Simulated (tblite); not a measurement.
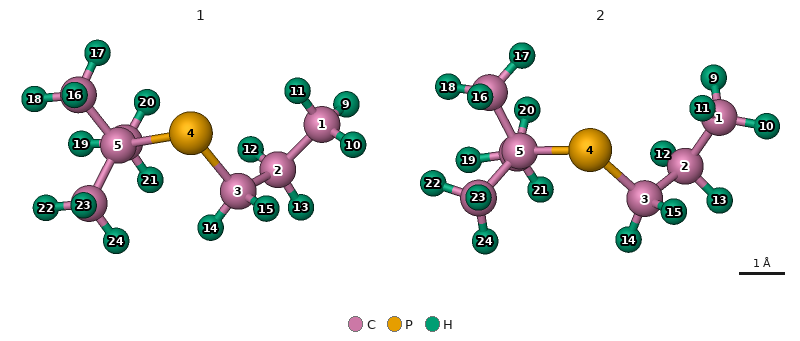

Two geometries of C₇H₁₆P (charge −1), drawn at one scale. One is the start of a relaxation, the other its converged end. The picture is a ball-and-stick view, seen face on.

Level of theory: GFN2-xTB geometry optimisation, gas phase in tblite. 

### Which one is relaxed?

Structure 1 is the relaxed one. After 128 geometry steps the energy has fallen by 1.290 eV. An H atom moves most after the best rigid fit: 1.02 Å. By element the largest moves are H 1.02 Å, P 0.45 Å, C 0.30 Å. Near-neighbour distances that change, for instance: C–P 1.766 → 1.911 Å, C–P 1.800 → 1.882 Å, C–H 1.136 → 1.088 Å, C–C 1.495 → 1.528 Å. Among the angles between lasting bonds that change: C–P–C 116.7° → 100.5°, H–C–H 116.1° → 108.1°, P–C–H 116.4° → 109.7°. Groups turn about C–C by about 50°.

Timing: the GFN2-xTB geometry optimisation behind this (24 atoms in its input) needed 0.85 s on one thread of Intel Xeon 6975P-C, with a peak memory of 0.18 GiB. The host was shared with other jobs, which can slow a run.
